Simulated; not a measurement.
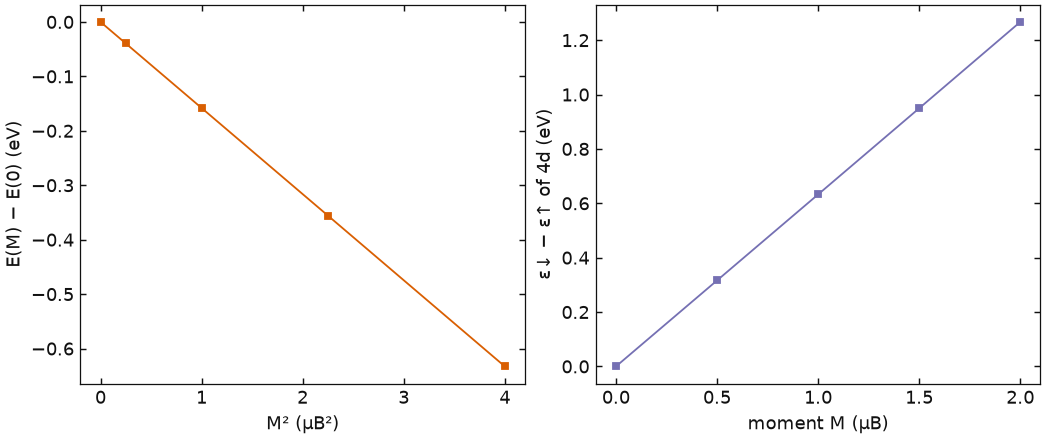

For Rh in [Kr] 4d8 5s1, the spin moment of the 4d shell is fixed at a series of values. Level of theory: scalar-relativistic Kohn-Sham, PBE, spin-polarised, spherical densities, point nucleus. Computed with the in-house radial solver. The plot shows the energy and the exchange splitting.

What is the spin-polarisation energy, and which exchange integral follows?

The energy falls with the moment, to −0.633 eV at M = 2 μB, the largest moment run, in line with Hund's first rule (at fractional spins the functional's fractional-spin error adds to the fall). A fit E = −I M²/4 gives an exchange integral I of about 0.63 eV, and the exchange splitting grows nearly in proportion to M, to 1.27 eV (0.63 eV per μB).

Run times: 5 timed runs behind this needed 0.21 to 0.22 s of wall time each (median 0.21 s), on one thread (processor not recorded).
